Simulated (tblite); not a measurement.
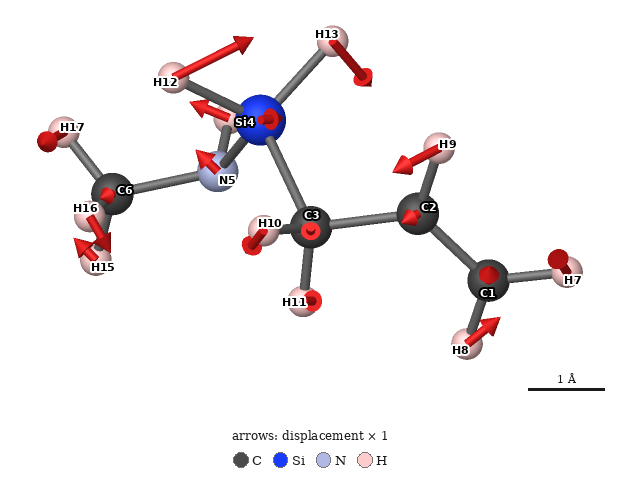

A relaxation of C4H11NSi. The starting structure is drawn; red arrows show the displacements, at their true length. The two geometries are superimposed by the best rigid fit.

Style: ball-and-stick. Shown at a tilt.

These are results of GFN2-xTB geometry optimisation, gas phase (tblite 0.8.0), not measurements. 

Question: What did the optimiser do to the structure, and how much energy did it gain?

Answer: After 176 geometry steps the energy has fallen by 47.9 kJ/mol. The largest move after the best rigid fit is that of an H atom, 1.20 Å. By element the largest moves are H 1.20 Å, Si 0.44 Å, N 0.42 Å, C 0.37 Å. Near-neighbour distances that change, for instance: N–Si 1.766 → 1.722 Å, C–Si 1.870 → 1.910 Å, H–N 1.044 → 1.009 Å, C–H 1.126 → 1.092 Å. Among the angles between lasting bonds that change: Si–N–C 109.1° → 124.8°, Si–N–H 108.3° → 116.3°, N–Si–H 108.2° → 115.7°. Among other motions, groups turn about C–Si by about 50°.

Time and hardware: the GFN2-xTB geometry optimisation behind this (17 atoms in its input) took 1.1 s of wall time on one thread of Arm Neoverse V1, with a peak memory of 0.18 GiB. The host was shared with other jobs, which can slow a run.
